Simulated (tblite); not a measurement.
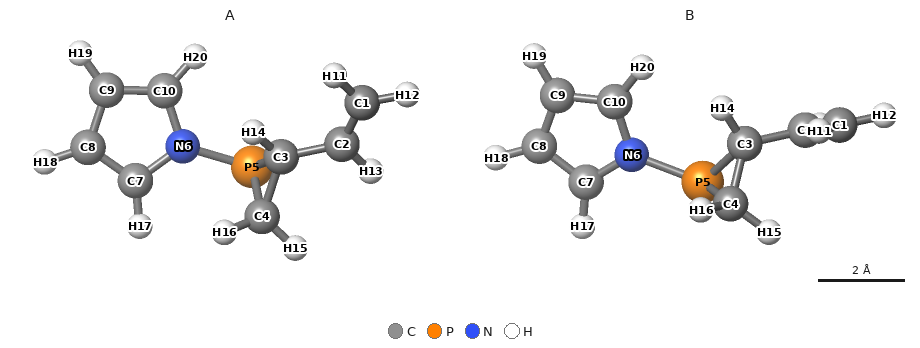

Two geometries of C₈H₁₀NP, drawn at one scale. One is the start of a relaxation, the other its converged end. The picture is a ball-and-stick view, seen at a tilt.

The calculation used GFN2-xTB geometry optimisation, gas phase (tblite). 

Q: Which of the two is the end point?

A: Structure A is the relaxed one. H11 moves most after the best rigid fit: 1.46 Å. Largest moves by element: H 1.46 Å, C 0.79 Å, P 0.64 Å, N 0.33 Å. Some distances before and after: P5–N6 1.792 → 1.729 Å, C8–C9 1.352 → 1.414 Å, C4–H16 1.134 → 1.082 Å, N6–C7 1.329 → 1.370 Å. Bond angles that change, for instance: C4–P5–N6 121.2° → 98.9°, C3–P5–N6 112.9° → 97.9°, C8–C7–H17 121.5° → 130.5°. Among other motions, torsion angles change about C2–C3 by about 75°, P5–N6 by about 45°. Over 135 geometry steps the energy falls by 107.6 kJ/mol.

Run time: the GFN2-xTB geometry optimisation behind this (20 atoms in its input) took 1.7 s on one thread of AMD EPYC 7R13, with a peak memory of 0.18 GiB. The host was shared with other jobs, which can slow a run.
